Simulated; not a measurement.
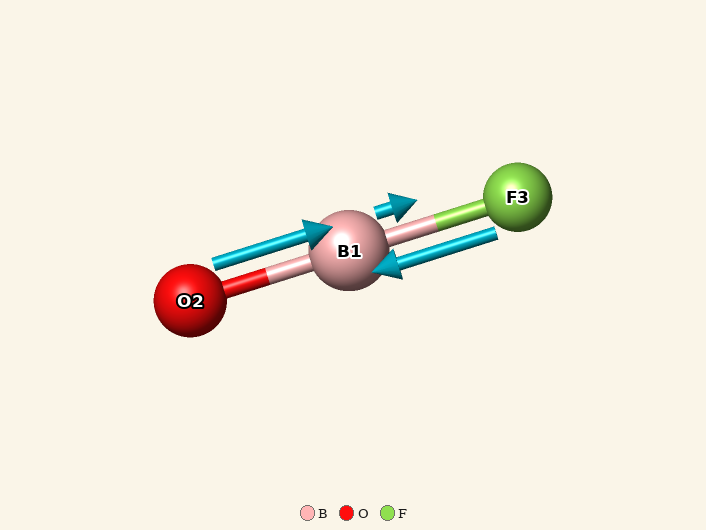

The arrows show one normal mode. Harmonic vibrations computed with RKS PBE0-D4/def2-TZVP at a stationary point of the same level.

Describe the motion.

Answer. Mostly B–F stretching.

At what wavenumber does it lie?

Answer. 1033 cm⁻¹; it is mode 3 of 4 counted from the lowest.

Timing: the PBE0-D4/def2-TZVP vibrational analysis behind this (3 atoms in its input) needed 8.5 s of wall time on 4 threads of Arm Neoverse N1. The host was shared, and the program was a development build.
